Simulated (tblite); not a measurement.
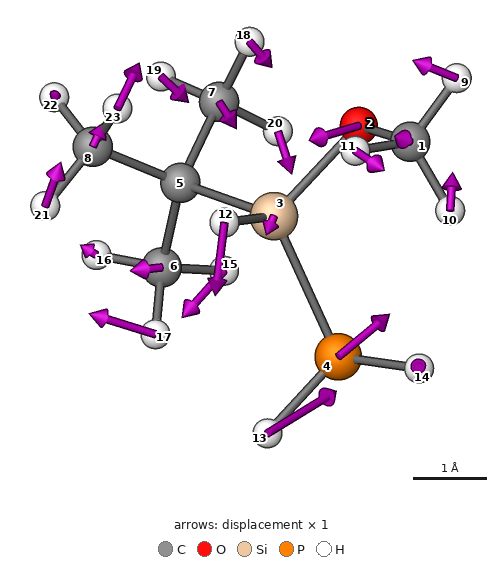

A relaxation of C5H15OPSi. The starting structure is drawn; purple arrows show the displacements, at their true length. The two geometries are superimposed by the best rigid fit.

A ball-and-stick model, seen from a free direction.

All numbers below come from GFN2-xTB geometry optimisation, gas phase in tblite. 

Q: Which element moves most?

A: Hydrogen: up to 1.67 Å, against 1.05 Å for oxygen.

Q: Describe the change and its energy.

A: After 174 geometry steps the energy has fallen by 1.354 eV. H13 moves most after the best rigid fit: 1.67 Å. Largest moves by element: H 1.67 Å, O 1.05 Å, P 1.04 Å, C 0.52 Å, Si 0.31 Å. Some distances before and after: P4–H13 1.481 → 1.380 Å, O2–Si3 1.719 → 1.626 Å, P4–H14 1.468 → 1.384 Å, Si3–P4 2.182 → 2.252 Å. Among the angles between lasting bonds that change: C1–O2–Si3 106.0° → 126.1°, H13–P4–H14 106.8° → 92.3°, Si3–P4–H13 109.2° → 95.9°. Among other motions, groups turn about Si3–C5 by about 55°, O2–Si3 by about 35°, C1–O2 by about 20°.

The GFN2-xTB geometry optimisation behind this (23 atoms in its input) took 1.8 s (wall time) on one thread of Arm Neoverse V1, with a peak memory of 0.18 GiB. The host was shared with other jobs, which can slow a run.
